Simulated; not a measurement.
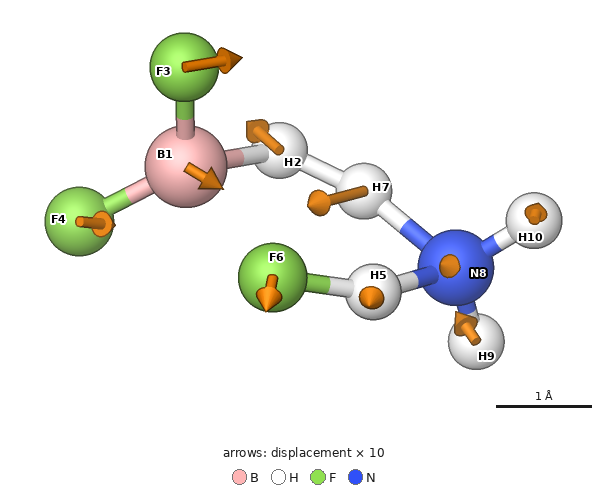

A constrained relaxation of BNH₅F₃. The starting structure is drawn; orange arrows show the displacements, 10 times their true length. The two geometries are superimposed by the best rigid fit.

The picture is a ball-and-stick view, seen from a free direction.

The reaction that was planned forms B1–F6, H5–N8, H2–H7 and breaks B1–H2, H5–F6, H7–N8 (atoms numbered from 1 in input order).

Method: RKS PBE0-D4/def2-SVP.

Input file:
```yaml
crystal:
  periodic: [false, false, false]
  atoms:
    - {symbol: B, position_ang: [-0.306700, -1.516100, -0.208500]}
    - {symbol: H, position_ang: [-1.071800, -0.222800, -0.375800]}
    - {symbol: F, position_ang: [-0.676000, -2.174500, 0.869700]}
    - {symbol: F, position_ang: [-0.104800, -2.153100, -1.341100]}
    - {symbol: H, position_ang: [0.974000, 0.433700, 0.275900]}
    - {symbol: F, position_ang: [1.140700, -0.759400, 0.185800]}
    - {symbol: H, position_ang: [-0.729500, 0.684100, -0.186700]}
    - {symbol: N, position_ang: [0.227600, 1.536700, 0.198100]}
    - {symbol: H, position_ang: [0.507600, 2.200700, -0.503000]}
    - {symbol: H, position_ang: [0.038800, 1.970600, 1.085600]}
basis:
  gaussian: {orbitals: def2-SVP}
hamiltonian: {xc: pbe0, dispersion: d4}
relax: {f_tol: 0.08, max_steps: 120, escape_saddle: false, constraints: [{distance: [0, 5]}, {distance: [4, 7]}, {distance: [1, 6]}, {distance: [0, 1]}, {distance: [4, 5]}, {distance: [6, 7]}]}
```

> Which element moves most?

Hydrogen: up to 0.11 Å, against 0.07 Å for fluorine.

> What happened in the run?

The atom that moves furthest after the best rigid fit is H7 (0.11 Å). Largest moves by element: H 0.11 Å, F 0.07 Å, B 0.05 Å, N 0.03 Å. Near-neighbour distances that change, for instance: N8–H10 1.006 → 1.017 Å, B1–F3 1.316 → 1.322 Å. Bond angles that change, for instance: H5–N8–H10 114.2° → 117.3°, H5–N8–H7 83.7° → 81.2°. The optimiser took 4 steps. The run took roughly 21 core-seconds on a shared host.
